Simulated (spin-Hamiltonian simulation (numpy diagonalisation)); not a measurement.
# Simulated EPR of Cr³⁺

This powder spectrum is simulated, not measured: a spin Hamiltonian for Cr³⁺ with chosen parameters was diagonalised for many field directions at 9.8 GHz.

Parameters: spin S = 3/2; g = 1.9870, 1.9880 and 1.9854 along x, y and z; D = −1620 MHz; E = −162 MHz; A(⁵³Cr) = 43.4 MHz (enriched in ⁵³Cr); four neighbouring Si atoms with an isotropic coupling of 3.00 MHz and a dipolar one of 0.150 MHz to ²⁹Si; line width 3.8 mT from peak to peak.

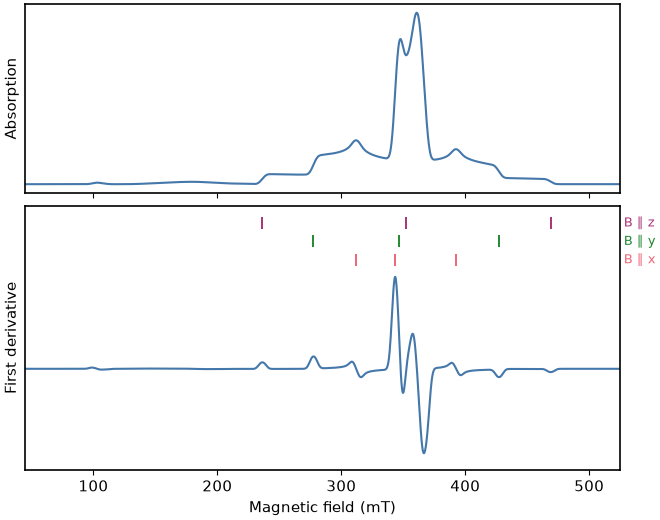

The marks above the curve show where single crystallites absorb with the field along the named axis, hyperfine splitting left out. |D| is a sizeable part of the microwave quantum (1.62 GHz against 9.8 GHz), so many lines appear far from the 352 mT that g alone would give: the marked ones lie between 236 and 469 mT. Peaks without a mark come from field directions between the axes.
